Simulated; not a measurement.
# DyTlO2: one candidate of a structure search, part 2 of 3

The task: take a trial cell of DyTlO2 to zero force and stress.

DFT PBE, scalar-relativistic, plane waves, PAW; 4f electrons in the core of a trivalent norm-conserving potential.

## (3) Coarse relaxation

input.yaml reads:

```yaml
crystal:
  lattice:
    - [3.87436156, 0.0, 0.0]
    - [0.0, 3.87436156, 0.0]
    - [0.0, 0.0, 5.12891906]
  atoms:
    - { symbol: Dy, position: [0.5, 0.5, 0.5] }
    - { symbol: Tl, position: [0.0, 0.0, 0.0] }
    - { symbol: O, position: [0.0, 0.0, 0.64178069] }
    - { symbol: O, position: [0.0, 0.0, 0.35821931] }
basis:
  ecutwfc: 630
kpoints:
  mp_grid: { grid: [4, 4, 4] }
hamiltonian:
  xc: pbe
  pseudopotentials:
    kind: paw
    paw: { Dy: "pseudopotentials/pbe/nc/lanthanide_3plus/Dy.nc.paw" }
scf:
  occupations: { method: gaussian, width: 0.1 }
  lower_state_search: "off"
output:
  forces: true
  stress: true
  eigenvalues: true
relax:
  adjacent_minimum: "off"
  f_tol: 0.04
  max_steps: 70
  cell: { stress_tol: 0.4 }
```

Run with:

```
$ dft run input.yaml --threads 1 --pin off --max-ram 2560MiB --backend cpu --events-out ev --progress --plain --runs-dir out
```

The log of the run:

```text
Warning: RAYON_NUM_THREADS=1 ignored (pool sized by the plan → 1); use --threads N
Dy: read from a norm-conserving record beside PAW files; such a site has no one-centre terms, and under a hybrid no exact exchange with its core (scaled_semilocal), whatever hamiltonian.pseudopotentials.frozen_core_exchange says
Engine: dft, x86_64-unknown-linux-gnu
Pseudopotentials: kind: paw
Pseudopotential: Dy, nc, valence charge 11, recommended cutoff 625.861884 eV (normal), <dir>
Pseudopotential: Tl, paw, valence charge 13, recommended cutoff 420 eV (normal), Tl.paw
Pseudopotential: O, paw, valence charge 6, recommended cutoff 420 eV (normal), O.paw
Functional definition: PBE
  parameter kappa = 0.804
  parameter beta = 0.06672455060314922
  exchange = pbe_x(kappa = kappa, mu = beta*pi^2/3)
  correlation = pbe_c(beta = beta)
Crystal: 4 atoms, lattice volume = 76.989 Å³
Basis set: ecut = 630 eV, 2757 PW (Γ), exchange–correlation on 64×64×90 points (8 copies of the dense FFT grid, shifted against one another)
Bands: 22, of which v1, the nominal top of the filled ones, is band 18 counted from 1 (17 counted from 0)
Symmetry: 16 space group operations
Space group: P4/mmm (ITA 123), of the structure as read, at distance tolerance 4.3e-5 Å
k-points: 18 of 64
Non-local potential: Dy, projectors of the file, l = 0: 2, l = 1: 2, l = 2: 2, l = 3: 1
Non-local potential: Tl, projectors of the file, l = 0: 2, l = 1: 2, l = 2: 2, l = 3: 1
Non-local potential: O, projectors of the file, l = 0: 2, l = 1: 2, l = 2: 1
PAW form: soft (Blöchl's): semilocal exchange-correlation on the pseudo side does not see the compensation charge
PAW one-centre angular grid: Tl, 590 points (default); XC on 64 Gauss nodes
PAW one-centre angular grid: O, 110 points (default); XC on 64 Gauss nodes
Initial density: superposition of atomic densities (chi_scale 0.1, normalization cell, long waves kept (reshape's long-wave potential 0.04 eV rms))
Initial wavefunctions: pseudopotential atomic-orbital guess
Functional: x = pbe(κ = 0.804, μ = 0.2195149727645171), c = pbe(β = 0.06672455060314922)
SCF iter   1: F=—  HF=-13756.696308 eV  |F-HF|=—  |Δ(HF+E_count)|=         —  Δρ=1.36e-1  dr2=2.18e1  ethr=3.10e-3  ⟨swp⟩=6.6  Hψ=2039  notcnv=0
preconditioner: auto → Kerker (q_TF=auto, 2.404 Å⁻¹)  [metal: Δε(μ)=0.028 eV  Ē_g=10.984 eV  σ=0.100 eV  W_gap=0.16  n_scr=18 (ndim 8)  ℏωp=22.4 eV  f_vac=0.000  D(μ)=1.47/eV (n_scr^D=6)]
SCF iter   2: F=—  HF=-13753.703183 eV  |F-HF|=—  |Δ(HF+E_count)|=    2.99e0  Δρ=5.18e-2  dr2=4.07e0  ethr=3.10e-3  ⟨swp⟩=3.9  Hψ=1045  notcnv=0
SCF iter   3: F=—  HF=-13752.903363 eV  |F-HF|=—  |Δ(HF+E_count)|=   8.00e-1  Δρ=1.68e-2  dr2=6.52e-1  ethr=3.10e-3  ⟨swp⟩=3.6  Hψ=856  notcnv=0
SCF iter   4: F=—  HF=-13752.751428 eV  |F-HF|=—  |Δ(HF+E_count)|=   1.52e-1  Δρ=4.74e-3  dr2=4.00e-2  ethr=1.81e-3  ⟨swp⟩=3.1  Hψ=737  notcnv=0
SCF iter   5: F=—  HF=-13752.743696 eV  |F-HF|=—  |Δ(HF+E_count)|=   7.73e-3  Δρ=1.40e-3  dr2=2.99e-3  ethr=1.11e-4  ⟨swp⟩=2.2  Hψ=790  notcnv=0
SCF iter   6: F=—  HF=-13752.743548 eV  |F-HF|=—  |Δ(HF+E_count)|=   1.49e-4  Δρ=4.59e-4  dr2=1.94e-4  ethr=8.30e-6  ⟨swp⟩=2.3  Hψ=684  notcnv=0
SCF iter   7: F=—  HF=-13752.743523 eV  |F-HF|=—  |Δ(HF+E_count)|=   2.46e-5  Δρ=1.28e-4  dr2=1.94e-5  ethr=5.40e-7  ⟨swp⟩=2.4  Hψ=720  notcnv=0
SCF iter   8: F=—  HF=-13752.743635 eV  |F-HF|=—  |Δ(HF+E_count)|=   1.12e-4  Δρ=4.23e-5  dr2=1.34e-6  ethr=5.40e-8  ⟨swp⟩=2.5  Hψ=688  notcnv=0
SCF iter   9: F=-13752.743635 eV  HF=-13752.743635 eV  |F-HF|=1.40e-9  |Δ(HF+E_count)|=   3.38e-7  Δρ=8.60e-6  dr2=6.37e-8  ethr=2.78e-10  ⟨swp⟩=7.6  Hψ=2755  notcnv=0
SCF 1 converged in 9 iterations: F = -13752.743635 eV  dr2 = 6.37e-8
relax step   1: F+E_penalty+E_count = -13752.74363546 eV  Δ(F+E_penalty+E_count) = +0.000e0 eV  max|allowed force component| = 1.393e0 eV/Å  Δτ_max = 0.0000 Å  P = +25.279 GPa  Ω = 76.989 Å³  (9 SCF iters, dr2 threshold 1.00e-7 eV, accepted)
Crystal: 4 atoms, lattice volume = 79.410 Å³
Basis set: ecut = 630 eV, 2863 PW (Γ), exchange–correlation on 64×64×90 points (8 copies of the dense FFT grid, shifted against one another)
Initial density: handed on by an earlier stage of this run
Initial wavefunctions: those handed on with the density
iter 1 solved again at ethr=3.50e-4 eV; its pass at ethr=3.10e-3 eV (dr2=1.26e-1 eV) is discarded
SCF iter   1: F=—  HF=-13754.777009 eV  |F-HF|=—  |Δ(HF+E_count)|=         —  Δρ=1.18e-2  dr2=1.26e-1  ethr=3.50e-4  ⟨swp⟩=1.9  Hψ=2772  notcnv=0
preconditioner: auto → Kerker (q_TF=auto, 2.391 Å⁻¹)  [metal: Δε(μ)=0.068 eV  Ē_g=10.342 eV  σ=0.100 eV  W_gap=0.37  n_scr=20 (ndim 8)  ℏωp=21.2 eV  f_vac=0.000  D(μ)=4.22/eV (n_scr^D=36)]
SCF iter   2: F=—  HF=-13754.754052 eV  |F-HF|=—  |Δ(HF+E_count)|=   2.30e-2  Δρ=5.42e-3  dr2=2.67e-2  ethr=3.49e-4  ⟨swp⟩=1.7  Hψ=427  notcnv=0
SCF iter   3: F=—  HF=-13754.748170 eV  |F-HF|=—  |Δ(HF+E_count)|=   5.88e-3  Δρ=1.89e-3  dr2=5.67e-3  ethr=7.42e-5  ⟨swp⟩=2.3  Hψ=668  notcnv=0
SCF iter   4: F=—  HF=-13754.747439 eV  |F-HF|=—  |Δ(HF+E_count)|=   7.31e-4  Δρ=6.81e-4  dr2=6.73e-4  ethr=1.57e-5  ⟨swp⟩=1.9  Hψ=504  notcnv=0
SCF iter   5: F=—  HF=-13754.747355 eV  |F-HF|=—  |Δ(HF+E_count)|=   8.41e-5  Δρ=2.29e-4  dr2=6.22e-5  ethr=1.87e-6  ⟨swp⟩=2.3  Hψ=649  notcnv=0
SCF iter   6: F=—  HF=-13754.747411 eV  |F-HF|=—  |Δ(HF+E_count)|=   5.57e-5  Δρ=5.92e-5  dr2=2.35e-6  ethr=1.73e-7  ⟨swp⟩=2.3  Hψ=646  notcnv=0
SCF iter   7: F=-13754.747411 eV  HF=-13754.747411 eV  |F-HF|=4.00e-8  |Δ(HF+E_count)|=   2.21e-7  Δρ=1.51e-5  dr2=2.95e-7  ethr=1.11e-9  ⟨swp⟩=9.7  Hψ=2229  notcnv=0
SCF 2 converged in 7 iterations: F = -13754.747411 eV  dr2 = 2.95e-7
relax step   2: F+E_penalty+E_count = -13754.74741051 eV  Δ(F+E_penalty+E_count) = -2.004e0 eV  max|allowed force component| = 2.568e-1 eV/Å  Δτ_max = 0.0099 Å  P = +14.026 GPa  Ω = 79.410 Å³  energy of the carried Pulay correction = -8.623e-4 eV  (7 SCF iters, dr2 threshold 4.00e-7 eV, accepted)
Crystal: 4 atoms, lattice volume = 79.770 Å³
Basis set: ecut = 630 eV, 2871 PW (Γ), exchange–correlation on 64×64×90 points (8 copies of the dense FFT grid, shifted against one another)
iter 1 solved again at ethr=1.65e-3 eV; its pass at ethr=3.10e-3 eV (dr2=5.94e-1 eV) is discarded
SCF iter   1: F=—  HF=-13756.566463 eV  |F-HF|=—  |Δ(HF+E_count)|=         —  Δρ=2.67e-2  dr2=5.92e-1  ethr=1.65e-3  ⟨swp⟩=1.6  Hψ=2661  notcnv=0
preconditioner: auto → Kerker (q_TF=auto, 2.389 Å⁻¹)  [metal: Δε(μ)=0.064 eV  Ē_g=10.223 eV  σ=0.100 eV  W_gap=0.35  n_scr=20 (ndim 8)  ℏωp=21.2 eV  f_vac=0.000  D(μ)=2.24/eV (n_scr^D=16)]
SCF iter   2: F=—  HF=-13756.475522 eV  |F-HF|=—  |Δ(HF+E_count)|=   9.09e-2  Δρ=1.54e-2  dr2=1.23e-1  ethr=1.64e-3  ⟨swp⟩=2.9  Hψ=664  notcnv=0
SCF iter   3: F=—  HF=-13756.456158 eV  |F-HF|=—  |Δ(HF+E_count)|=   1.94e-2  Δρ=6.89e-3  dr2=3.52e-2  ethr=3.40e-4  ⟨swp⟩=2.4  Hψ=768  notcnv=0  defer=1
SCF iter   4: F=—  HF=-13756.450049 eV  |F-HF|=—  |Δ(HF+E_count)|=   6.11e-3  Δρ=4.47e-3  dr2=1.34e-2  ethr=9.78e-5  ⟨swp⟩=2.3  Hψ=636  notcnv=0  defer=1
SCF iter   5: F=—  HF=-13756.448817 eV  |F-HF|=—  |Δ(HF+E_count)|=   1.23e-3  Δρ=1.44e-3  dr2=1.89e-3  ethr=3.73e-5  ⟨swp⟩=2.4  Hψ=570  notcnv=0  defer=1
SCF iter   6: F=—  HF=-13756.448628 eV  |F-HF|=—  |Δ(HF+E_count)|=   1.89e-4  Δρ=7.42e-4  dr2=5.63e-4  ethr=5.25e-6  ⟨swp⟩=2.0  Hψ=541  notcnv=0  defer=1
SCF iter   7: F=—  HF=-13756.448566 eV  |F-HF|=—  |Δ(HF+E_count)|=   6.15e-5  Δρ=2.00e-4  dr2=3.54e-5  ethr=1.57e-6  ⟨swp⟩=1.9  Hψ=506  notcnv=0  defer=1
SCF iter   8: F=—  HF=-13756.448620 eV  |F-HF|=—  |Δ(HF+E_count)|=   5.34e-5  Δρ=2.56e-5  dr2=8.99e-7  ethr=9.85e-8  ⟨swp⟩=2.2  Hψ=664  notcnv=0  defer=1
SCF iter   9: F=-13756.448620 eV  HF=-13756.448620 eV  |F-HF|=3.04e-8  |Δ(HF+E_count)|=   1.82e-7  Δρ=1.12e-5  dr2=5.78e-8  ethr=1.11e-9  ⟨swp⟩=8.9  Hψ=2060  notcnv=0
SCF 3 converged in 9 iterations: F = -13756.448620 eV  dr2 = 5.78e-8
relax step   3: F+E_penalty+E_count = -13756.44861958 eV  Δ(F+E_penalty+E_count) = -1.701e0 eV  max|allowed force component| = 2.733e0 eV/Å  Δτ_max = 0.0039 Å  P = +8.443 GPa  Ω = 79.770 Å³  energy of the carried Pulay correction = -9.885e-4 eV  (9 SCF iters, dr2 threshold 4.00e-7 eV, accepted)
[... from here on, the SCF cycles and remarks between the steps are left out ...]
relax step   4: F+E_penalty+E_count = -13758.20429560 eV  Δ(F+E_penalty+E_count) = -1.756e0 eV  max|allowed force component| = 2.130e0 eV/Å  Δτ_max = 0.0467 Å  P = +1.185 GPa  Ω = 79.952 Å³  energy of the carried Pulay correction = -1.052e-3 eV  (8 SCF iters, dr2 threshold 4.00e-7 eV, accepted)
relax step   5: F+E_penalty+E_count = -13759.85597813 eV  Δ(F+E_penalty+E_count) = -1.652e0 eV  max|allowed force component| = 1.471e-1 eV/Å  Δτ_max = 0.0607 Å  P = -2.566 GPa  Ω = 76.384 Å³  energy of the carried Pulay correction = +2.196e-4 eV  (7 SCF iters, dr2 threshold 4.00e-7 eV, accepted)
relax step   6: F+E_penalty+E_count = -13761.05785727 eV  Δ(F+E_penalty+E_count) = -1.202e0 eV  max|allowed force component| = 8.329e-1 eV/Å  Δτ_max = 0.0204 Å  P = -0.951 GPa  Ω = 70.509 Å³  energy of the carried Pulay correction = +2.447e-3 eV  (7 SCF iters, dr2 threshold 4.00e-7 eV, accepted)
relax step   7: F+E_penalty+E_count = -13761.97947053 eV  Δ(F+E_penalty+E_count) = -9.216e-1 eV  max|allowed force component| = 8.438e-1 eV/Å  Δτ_max = 0.0041 Å  P = +3.314 GPa  Ω = 64.762 Å³  energy of the carried Pulay correction = +4.806e-3 eV  (8 SCF iters, dr2 threshold 4.00e-7 eV, accepted)
relax step   8: F+E_penalty+E_count = -13762.24582952 eV  Δ(F+E_penalty+E_count) = -2.664e-1 eV  max|allowed force component| = 1.836e-1 eV/Å  Δτ_max = 0.0074 Å  P = +11.870 GPa  Ω = 59.835 Å³  energy of the carried Pulay correction = +6.986e-3 eV  (7 SCF iters, dr2 threshold 4.00e-7 eV, accepted)
relax step   9: F+E_penalty+E_count = -13762.45909876 eV  Δ(F+E_penalty+E_count) = -2.133e-1 eV  max|allowed force component| = 2.883e-1 eV/Å  Δτ_max = 0.0327 Å  P = +4.284 GPa  Ω = 64.070 Å³  energy of the carried Pulay correction = +5.103e-3 eV  (10 SCF iters, dr2 threshold 4.00e-7 eV, accepted)
relax step  10: F+E_penalty+E_count = -13762.49105674 eV  Δ(F+E_penalty+E_count) = -3.196e-2 eV  max|allowed force component| = 1.892e-1 eV/Å  Δτ_max = 0.0028 Å  P = +1.024 GPa  Ω = 66.141 Å³  energy of the carried Pulay correction = +4.222e-3 eV  (7 SCF iters, dr2 threshold 4.00e-7 eV, accepted)
relax step  11: F+E_penalty+E_count = -13762.49527684 eV  Δ(F+E_penalty+E_count) = -4.220e-3 eV  max|allowed force component| = 9.490e-2 eV/Å  Δτ_max = 0.0098 Å  P = -0.127 GPa  Ω = 66.762 Å³  energy of the carried Pulay correction = +3.963e-3 eV  (7 SCF iters, dr2 threshold 4.00e-7 eV, accepted)
relax step  12: F+E_penalty+E_count = -13762.49589093 eV  Δ(F+E_penalty+E_count) = -6.141e-4 eV  max|allowed force component| = 6.923e-3 eV/Å  Δτ_max = 0.0044 Å  P = +0.009 GPa  Ω = 66.753 Å³  energy of the carried Pulay correction = +3.967e-3 eV  (7 SCF iters, dr2 threshold 4.00e-7 eV, accepted)
relax step  13: F+E_penalty+E_count = -13762.66886701 eV  Δ(F+E_penalty+E_count) = -1.730e-1 eV  max|allowed force component| = 2.795e-2 eV/Å  Δτ_max = 0.0000 Å  P = +1.801 GPa  Ω = 66.753 Å³  stress off target by 5.08e0 GPa  SCF on the basis re-selected at this cell (its energy is not comparable with the rows above)  (8 SCF iters)
relax step  14: F+E_penalty+E_count = -13762.69562334 eV  Δ(F+E_penalty+E_count) = -2.676e-2 eV  max|allowed force component| = 3.503e-2 eV/Å  Δτ_max = 0.0045 Å  P = +0.218 GPa  Ω = 68.193 Å³  energy of the carried Pulay correction = -5.194e-4 eV  (7 SCF iters, dr2 threshold 4.00e-7 eV, accepted)
relax step  15: F+E_penalty+E_count = -13762.69671631 eV  Δ(F+E_penalty+E_count) = -1.093e-3 eV  max|allowed force component| = 1.148e-3 eV/Å  Δτ_max = 0.0041 Å  P = -0.043 GPa  Ω = 68.529 Å³  energy of the carried Pulay correction = -6.368e-4 eV  (5 SCF iters, dr2 threshold 4.00e-7 eV, accepted)
iter 1 solved again at ethr=4.42e-8 eV; its pass at ethr=3.10e-3 eV (dr2=1.59e-5 eV) is discarded
SCF iter   1: F=—  HF=-13762.697568 eV  |F-HF|=—  |Δ(HF+E_count)|=         —  Δρ=1.12e-4  dr2=9.42e-7  ethr=4.42e-8  ⟨swp⟩=5.7  Hψ=3814  notcnv=0
preconditioner: auto → LDOS  [metal: Δε(μ)=0.009 eV  Ē_g=14.363 eV  σ=0.100 eV  W_gap=0.05  n_scr=16 (ndim 8)  ℏωp=26.2 eV  f_vac=0.023  D(μ)=4.90/eV (n_scr^D=56)  β→1.0]
SCF iter   2: F=—  HF=-13762.697588 eV  |F-HF|=—  |Δ(HF+E_count)|=   2.04e-5  Δρ=7.16e-6  dr2=2.88e-8  ethr=2.62e-9  ⟨swp⟩=2.9  Hψ=860  notcnv=0
SCF iter   3: F=—  HF=-13762.697588 eV  |F-HF|=—  |Δ(HF+E_count)|=   2.28e-9  Δρ=3.38e-6  dr2=1.05e-8  ethr=7.11e-12  ⟨swp⟩=10.4  Hψ=2407  notcnv=0
SCF iter   4: F=-13762.697588 eV  HF=-13762.697588 eV  |F-HF|=1.13e-9  |Δ(HF+E_count)|=   1.76e-9  Δρ=9.07e-7  dr2=7.72e-10  ethr=7.11e-12  ⟨swp⟩=3.9  Hψ=1829  notcnv=0
SCF 16 converged in 4 iterations: F = -13762.697588 eV  dr2 = 7.72e-10
relax step  16: F+E_penalty+E_count = -13762.69758802 eV  Δ(F+E_penalty+E_count) = -8.717e-4 eV  max|allowed force component| = 7.573e-4 eV/Å  Δτ_max = 0.0000 Å  P = -0.017 GPa  Ω = 68.529 Å³  stress off target by 1.03e-1 GPa  SCF on the basis re-selected at this cell (its energy is not comparable with the rows above)  (4 SCF iters)
basis re-selected at this cell: Δ(F+E_penalty+E_count) = -8.717e-4 eV, ΔP = +0.026 GPa vs the last step (what re-selecting the basis moved, of the pressure what is left beyond the Pulay correction that the steps carried, after the strain that the cell walked since its last selection, with what the two solves' SCF thresholds leave and, on support functions, any second-order correction that the steps lacked; it is no measure of the basis error at this ecutwfc). This SCF's stress stands 1.03e-1 GPa from its target on what of the cell is left free (relax.cell.stress_tol is 4.00e-1 GPa) and its largest allowed force component is 7.57e-4 eV/Å (relax.f_tol is 4.00e-2 eV/Å): within both
SCF converged after 4 iterations
Free energy (F): -13762.697588 eV
Harris-Foulkes:  -13762.697588 eV  (|F-HF|=1.13e-9)
Internal energy: -13762.673087 eV  (E = F + TS)
E sigma→0 (E₀):  -13762.685338 eV
Entropy (-TS):   -0.024501 eV (-6.125 meV/atom)
Fermi energy:    9.889562 eV
--- Per-component energies (eV) ---
  E_band       = -90.677199
  E_kinetic    = 970.961607
  E_local      = -2149.072260  (includes V_loc(G=0)·N_el)
  E_nonlocal   = 438.017509
  E_hartree    = 763.563130
  E_xc         = -676.908360
  E_vxc        = -532.478179  (∫ρ·V_xc dr)
  E_paw        = -10480.874691  (= ΣΔE_a)
  E_vpaw       = -345.233147  (= ΣTr[D̂ρ^β])
  E_aug_tail   = 0.001039  (compensation charges beyond the density's cutoff)
  E_ewald      = -2628.361061
  E_smearing   = -0.024501  (= −TS)
  E_closure    = 0.000000  (closes the sum)
  Σ components = -13762.697588   (vs F -13762.697588, Δ=0.00e0)
--- Forces (eV/Å), atoms counted from 1 ---
  atom   1  Dy    -0.00000000     0.00000000     0.00000000
  atom   2  Tl     0.00000000    -0.00000000     0.00000000
  atom   3  O     -0.00000000     0.00000000     0.00075725
  atom   4  O      0.00000000    -0.00000000    -0.00075725
  max |Σ_I F_I| component: 3.94e-31 eV/Å
--- Stress (GPa, compression-positive) ---
        0.025667      -0.000000       0.000000
       -0.000000       0.025667      -0.000000
        0.000000      -0.000000      -0.103011
  P = ⅓ Tr σ = -0.0172 GPa (-0.172 kbar)
--- Band table (eV; the first three rows and the last of 18) ---
  k-point 0: bands = ["-36.9689", "-13.0225", "-12.1727", "-12.1727", "-7.9538", "-6.2760", "-1.8346", "-1.3308", "-0.5791", "-0.5791", "-0.5153", "1.7452", "6.4471", "7.7202", "7.9033", "7.9033", "8.1898", "8.1898", "10.1469", "13.3795", "14.0086", "15.7993"]
  k-point 1: bands = ["-36.9689", "-13.0231", "-12.1726", "-12.1726", "-7.9340", "-6.3119", "-1.8346", "-1.3156", "-0.5789", "-0.5789", "-0.5153", "1.9386", "5.4265", "7.8847", "7.8847", "8.2082", "8.2082", "8.9110", "10.1464", "12.6466", "14.4062", "16.2096"]
  k-point 2: bands = ["-36.9689", "-13.0238", "-12.1726", "-12.1726", "-7.9136", "-6.3483", "-1.8346", "-1.3010", "-0.5787", "-0.5787", "-0.5153", "2.1862", "4.7456", "7.8679", "7.8679", "8.2246", "8.2246", "9.8932", "10.1459", "11.9561", "14.5389", "17.1142"]
  k-point 17: bands = ["-36.7426", "-13.2996", "-13.2996", "-12.4326", "-7.5905", "-6.3952", "-1.5170", "-1.0056", "-1.0056", "-0.3997", "-0.1202", "5.5372", "5.6735", "5.6735", "7.1673", "7.1673", "7.9121", "11.5589", "11.5589", "11.5685", "14.2626", "16.3596"]
--- Relaxed structure (14 steps of the walk, 14 accepted, 2 SCFs on fresh bases) ---
  F+E_penalty+E_count = -13762.69758802 eV   max|allowed force component| = 7.573e-4 eV/Å   (the final SCF, on the basis selected at the relaxed cell)
  cell:  # Å, volume = 68.5287 Å³
    - [3.0588762392876276, -5.700530589903459e-34, 2.0021738043485487e-32]
    - [-6.577535296042452e-34, 3.0588762392876276, 8.838563054057046e-35]
    - [3.3703103630010454e-32, 1.1700579259041843e-34, 7.32400646014814]
  atoms:
    - { symbol: Dy, position: [0.5, 0.5, 0.5000000000000001] }
    - { symbol: Tl, position: [-1.773762790515915e-33, 5.784081830523863e-35, -6.341699838516294e-20] }
    - { symbol: O, position: [-7.4590465799917675e-34, 5.386016610126921e-35, 0.6558231026515017] }
    - { symbol: O, position: [8.64074093041814e-34, 2.434508634500811e-35, 0.3441768973484985] }
```

Wall time 2.4 min (1 thread of Intel Xeon at 2.50GHz (Skylake/Cascade Lake), shared host); peak memory 0.4 GiB.

The steps of the relaxation:

```csv
step,E - E(step 1) (eV/cell),largest force component (eV/Å),pressure (GPa),volume (Å³)
1,0.0000,1.3926,25.28,76.99
2,-2.0038,0.2568,14.03,79.41
3,-3.7050,2.7332,8.44,79.77
4,-5.4607,2.1298,1.18,79.95
5,-7.1123,0.1471,-2.57,76.38
6,-8.3142,0.8329,-0.95,70.51
7,-9.2358,0.8438,3.31,64.76
8,-9.5022,0.1836,11.87,59.83
9,-9.7155,0.2883,4.28,64.07
10,-9.7474,0.1892,1.02,66.14
11,-9.7516,0.0949,-0.13,66.76
12,-9.7523,0.0069,0.01,66.75
13,-9.9252,0.0279,1.80,66.75
14,-9.9520,0.0350,0.22,68.19
15,-9.9531,0.0011,-0.04,68.53
16,-9.9540,0.0008,-0.02,68.53
```

Step 1 is the start. Steps 13, 16 each repeat the geometry before them on a plane-wave basis chosen anew, so the energy can jump there without any move.

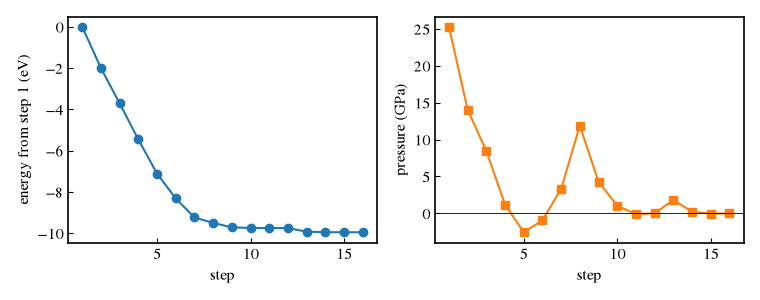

Energy and pressure along the relaxation.

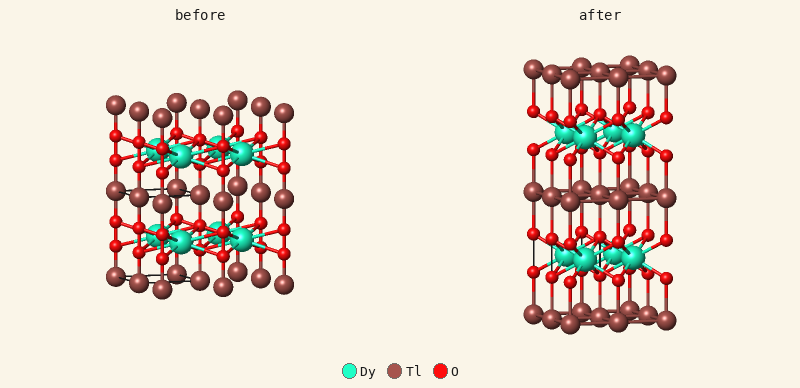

Before and after, at one scale.

|  | before | after | change |
| --- | --- | --- | --- |
| a (Å) | 3.874 | 3.059 | -21.0 % |
| b (Å) | 3.874 | 3.059 | -21.0 % |
| c (Å) | 5.129 | 7.324 | +42.8 % |
| volume (Å³/atom) | 19.25 | 17.13 | -11.0 % |
| shortest distance (Å) | 1.454 | 2.282 | +56.9 % |
| space group (0.01 Å) | P4/mmm | P4/mmm | same |

Forces and stress were held to the start's 16 operations: a distortion of lower symmetry was not tested.

## (4) Another rough relaxation

The end of the coarse run is made exact in the group found at a tolerance of 0.06 Å and reduced to its primitive cell.

input.yaml reads:

```yaml
crystal:
  lattice:
    - [3.0588762393, 0.0, 0.0]
    - [0.0, 3.0588762393, 0.0]
    - [0.0, 0.0, 7.3240064601]
  atoms:
    - { symbol: Dy, position: [0.5, 0.5, 0.5] }
    - { symbol: Tl, position: [0.0, 0.0, 0.0] }
    - { symbol: O, position: [0.0, 0.0, 0.6558231027] }
    - { symbol: O, position: [0.0, 0.0, 0.3441768973] }
basis:
  ecutwfc: 630
kpoints:
  mp_grid: { grid: [6, 6, 4] }
hamiltonian:
  xc: pbe
  pseudopotentials:
    kind: paw
    paw: { Dy: "pseudopotentials/pbe/nc/lanthanide_3plus/Dy.nc.paw" }
scf:
  occupations: { method: gaussian, width: 0.1 }
  lower_state_search: "off"
output:
  forces: true
  stress: true
  eigenvalues: true
relax:
  adjacent_minimum: "off"
  f_tol: 0.04
  max_steps: 70
  cell: { stress_tol: 0.4 }
```

Run with:

```
$ dft run input.yaml --threads 1 --pin off --max-ram 2560MiB --backend cpu --events-out ev --progress --plain --runs-dir out
```

The log of the run (excerpt; [...] marks lines left out):

```text
[...]
relax step   4: F+E_penalty+E_count = -13762.80347484 eV  Δ(F+E_penalty+E_count) = +1.726e-4 eV  max|allowed force component| = 5.673e-3 eV/Å  Δτ_max = 0.0000 Å  P = -0.038 GPa  Ω = 68.028 Å³  stress off target by 1.15e-1 GPa  SCF on the basis re-selected at this cell (its energy is not [...]
SCF converged after 3 iterations
Free energy (F): -13762.803475 eV
[...]
E sigma→0 (E₀):  -13762.800231 eV
[...]
    - [2.159415132538851e-34, 3.046691559750473, 5.398537831347127e-35]
    - [2.5851929178363086e-34, 1.2925964589181543e-34, 7.328715154630554]
  atoms:
    - { symbol: Dy, position: [0.5, 0.5, 0.49999999999999994] }
    - { symbol: Tl, position: [-7.420171182326587e-34, 7.378360472979703e-37, -1.184272218646515e-19] }
    - { symbol: O, position: [3.027587247412671e-34, -1.0083759313072256e-35, 0.6584559728254559] }
    - { symbol: O, position: [2.5947234329978617e-34, -1.0083759313072259e-35, 0.3415440271745439] }
```

It took 55 s on 1 thread of Intel Xeon at 2.50GHz (Skylake/Cascade Lake), shared host; peak memory 0.41 GiB.

[end of part 2 of 3]
